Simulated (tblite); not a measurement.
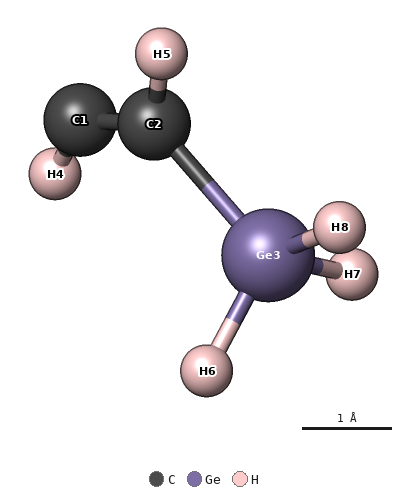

Figure 1. The input geometry (ball-and-stick view, seen at a tilt; atoms are numbered from 1 in the order of the input). Sticks mark near contacts. Bond lengths as drawn: C–C 1.28 Å, C–Ge 2.01 Å, C–H 1.07 to 1.08 Å and Ge–H 1.50 Å.

## C$_{2}$H$_{5}$Ge: energy and gradient calculation

- system: C$_{2}$H$_{5}$Ge, multiplicity 2, SMILES [CH]=[CH][GeH3]
- method: GFN2-xTB, U-SCC (tblite 0.8.0)

The geometry comes from this level: GFN2-xTB.

**Input (job.py)**
```python
import json
import numpy as np
from tblite.interface import Calculator
from tblite.interface import symbols_to_numbers

geometry = """
C     -1.501780     0.419400    -1.085950
C     -0.294320     0.654420    -0.725510
Ge     0.733620    -0.359720     0.669380
H     -2.282800    -0.266970    -0.841970
H      0.297410     1.452760    -1.157350
H      0.064210    -0.307780     2.010700
H      0.869700    -1.812200     0.320460
H      2.113960     0.220100     0.810250
"""
lines = [l.split() for l in geometry.strip().splitlines()]
symbols = [l[0] for l in lines]
numbers = np.array(symbols_to_numbers(symbols))
positions = np.array([l[1:4] for l in lines], float) / 0.529177210903

xtb = Calculator("GFN2-xTB", numbers, positions, charge=0, uhf=1)
xtb.set("verbosity", 0)
xtb.set("accuracy", 0.1)
xtb.add("spin-polarization", 1.0)
res = xtb.singlepoint()

print(f"Total energy: {res.get('energy') * 27.211386:.8f} eV")
eps = np.atleast_2d(res.get("orbital-energies")) * 27.211386
occ = np.atleast_2d(res.get("orbital-occupations"))
filled = occ.sum(axis=0) if eps.shape[0] == 1 else occ[0]
homo = np.nonzero(filled > 0.5)[0].max()
print(f"HOMO {eps[0, homo]:.4f} eV")
if homo + 1 < eps.shape[1]:
    print(f"LUMO {eps[0, homo + 1]:.4f} eV, gap {eps[0, homo + 1] - eps[0, homo]:.4f} eV")
mu = res.get("dipole") * 2.541746
print(f"dipole: {np.linalg.norm(mu):.4f} D, components " + " ".join(f"{c:.4f}" for c in mu))
q = res.get("charges")
g = res.get("gradient")
print("atom     charge      dE/dx        dE/dy        dE/dz   (Eh/bohr)")
for i, s in enumerate(symbols):
    print(f"{s:<2}{i + 1:<3} {q[i]:9.4f} {g[i, 0]:12.7f} {g[i, 1]:12.7f} {g[i, 2]:12.7f}")
print(f"gradient norm {np.linalg.norm(g):.6f} Eh/bohr")
out = {k: np.asarray(res.get(k)).tolist() for k in ("energy", "gradient", "charges", "dipole", "orbital-energies", "orbital-occupations")}
out.update(symbols=symbols, positions=(positions * 0.529177210903).tolist())
json.dump(out, open("results.json", "w"))
```

Run on 1 thread of Intel Xeon @ 2.70GHz, 189 GiB of memory available, shared host.

Command:
```bash
python job.py
```

**Log**
```
Total energy: -234.41312563 eV
HOMO -9.0576 eV
LUMO -6.1376 eV, gap 2.9200 eV
dipole: 0.2828 D, components 0.2231 -0.0591 0.1634
atom     charge      dE/dx        dE/dy        dE/dz   (Eh/bohr)
C 1     -0.0989    0.0070730    0.0020857    0.0015099
C 2     -0.0626   -0.0090100   -0.0002224   -0.0042648
Ge3      0.1020    0.0011589   -0.0008470    0.0013983
H 4      0.0590   -0.0004046   -0.0007461    0.0004941
H 5      0.0634    0.0007563   -0.0002929    0.0007023
H 6     -0.0212   -0.0001826   -0.0000578    0.0001091
H 7     -0.0214   -0.0001197   -0.0001597   -0.0000583
H 8     -0.0204    0.0007286    0.0002404    0.0001093
gradient norm 0.012763 Eh/bohr
```

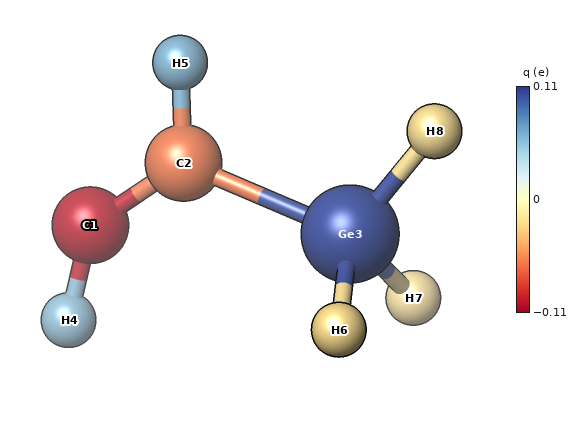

Figure 2. Mulliken charges, as the colour of each atom (ball-and-stick view, seen at a tilt; atoms are numbered from 1 in the order of the input). By element: C −0.10 to −0.06, Ge +0.10 and H −0.02 to +0.06 e.

**Key numbers**

```tsv
quantity	value
outcome	converged
total energy	−8.614524 hartree
basis functions	22
largest force	0.513 eV/Å
dipole moment	0.28 D
peak memory	0.066 GiB
```

Cost: the tblite run behind this (8 atoms in its input) took 0.26 s on one thread of Intel Xeon at 2.7 GHz. The machine was shared with other jobs.
